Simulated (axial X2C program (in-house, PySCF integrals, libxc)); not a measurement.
# Relativistic diatomic calculation, with input and output: AtSi⁻

- system: AtSi⁻, single determinant with Ω = 0 (not the lowest found).
- method: PBE0, two-component X2C with atomic mean-field Coulomb and Gaunt terms, At dyall-acv3z, Si dyall-av3z (cores contracted) (axial X2C program (in-house, PySCF integrals, libxc))

Input file:
```
{"zs": [85, 14], "q": -1, "bas": ["dyall-acv3z", "dyall-av3z"], "levels": ["PBE0", "HF", "TPSSh"], "cc": true, "r0": 2.63, "thr": -1.0, "nmax": 90, "npts": 10, "nst": 2, "ntry": 6}
```

The line is the task of a batch: nuclear charges, charge, bases, the levels to run, a first guess of the distance and further settings. This report covers PBE0 with spin-orbit coupling. The log is that of the reference distance 2.787 Å, started from orbitals converged before.

Launched within a batch (the task file carries these settings):
```bash
python <driver script> task.json out
```

Output:
```
two-component X2C + atomic mean field  PBE0
basis functions 226  fitting functions 1249  grid points 5083
iter        total energy     max residual
   1     -23174.675658981     1.27e-06
   2     -23174.675658981     1.50e-06
converged
one-electron -32078.71756770  Coulomb 9143.17742920  exact exchange -108.81532744  xc functional -333.26195771  nuclear repulsion 225.94936527  atomic mean-field constant -23.00760060
```

The points of the curve:

```csv
R (Å),E (hartree),"dipole (D; origin at the first atom, positive when the second is positive)",highest filled (eV),lowest empty (eV)
2.425,−23174.664386,−9.10,0.80,2.50
2.536,−23174.672467,−8.92,0.68,2.40
2.620,−23174.675306,−8.77,0.58,2.32
2.703,−23174.676190,−8.62,0.49,2.24
2.787,−23174.675659,−8.46,0.40,2.16
2.885,−23174.673766,−8.27,0.29,2.06
2.982,−23174.670970,−8.09,0.19,1.97
3.107,−23174.666593,−7.86,0.05,1.85
3.261,−23174.660715,−7.59,−0.11,1.70
```

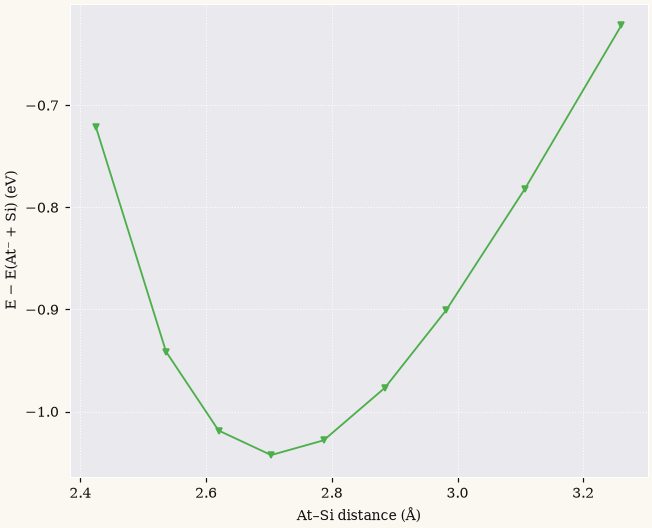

Energy at 9 bond lengths, for one set of occupations held fixed; the line joins the points. A polynomial of degree 6 through 9 points gives rₑ = 2.709 Å, ωₑ = 243.3 cm⁻¹, ωₑxₑ = 1.1 cm⁻¹ and Bₑ = 0.09302 cm⁻¹. The minimum lies 1.04 eV below At⁻ + Si, each computed as one determinant at the same level.

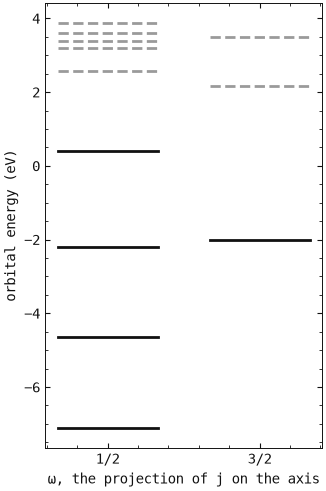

Orbital energies near the frontier at 2.79 Å, filled (solid) and empty (dashed); the Kramers partners at −ω are degenerate and not drawn. The highest filled spinor (1/2; 84 % Si p, 9 % At d) lies at 0.40 eV, the lowest empty one (3/2; 79 % Si p, 10 % At d) at 2.16 eV. A filled level above zero is held only by the finite basis .

Results in brief:

| quantity | value |
| --- | --- |
| outcome | converged; a filled level lies above zero |
| bond length rₑ | 2.709 Å |
| ωₑ | 243.3 cm⁻¹ |
| energy at the minimum | −23174.67620 hartree |
| depth below the fragments | 1.04 eV |
| hardware | 1 CPU thread, shared host |
| wall time | 6.4 s |

Notes:

The highest filled level (PBE0, up to 0.80 eV) lies above zero. That is common for anions, where the functional's self-interaction leaves the outer electrons unbound; only the finite basis holds them, so such levels depend on it. To bear in mind: 9 of the 10 points asked for were kept.
